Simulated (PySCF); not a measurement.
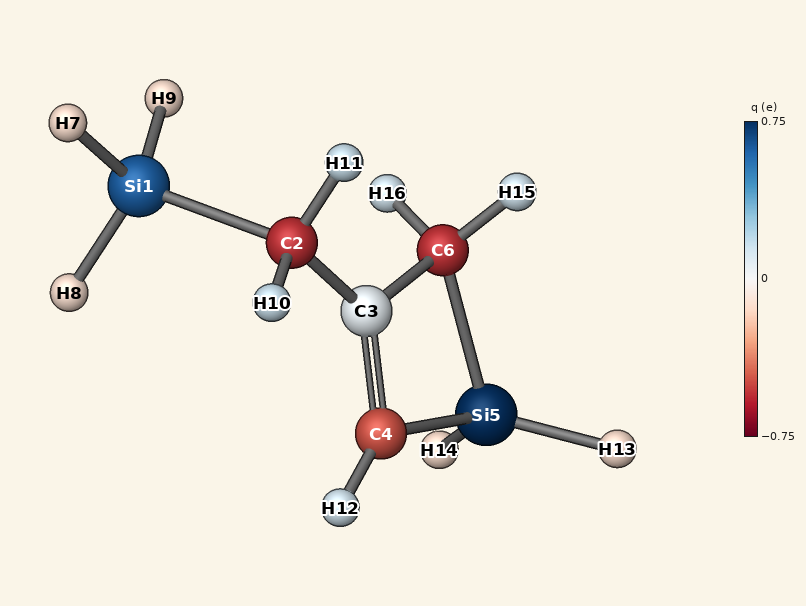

Atoms are coloured by their IAO charges. The geometry was computed by an optimisation with GFN2-xTB. No frequency run is at hand to confirm it as a minimum. Level of theory: PBE0/pcSseg-1, gas phase (PySCF 2.14.0).

### Which atom carries the highest charge (most positive or least negative)?

Si5 (0.75 e).

### And the lowest?

C2, C6 (−0.54 e).

List the IAO charges.

```
atom  value (e)
 Si1       0.62
  C2      −0.54
  C3       0.06
  C4      −0.47
 Si5       0.75
  C6      −0.54
  H7      −0.12
  H8      −0.11
  H9      −0.12
 H10       0.16
 H11       0.16
 H12       0.14
 H13      −0.13
 H14      −0.13
 H15       0.14
 H16       0.14
```

The geometry is semi-empirical. Around Si such bond lengths and angles can be off by a tenth of an ångström or more and by several degrees, and values that hang on the shape move with them.

The PBE0/pcSseg-1 NMR shielding run behind this (16 atoms in its input) took 79 s of wall time on one thread of Intel Xeon at 2.5 GHz, with a peak memory of 0.75 GiB. The host was shared with other jobs, which can slow a run.
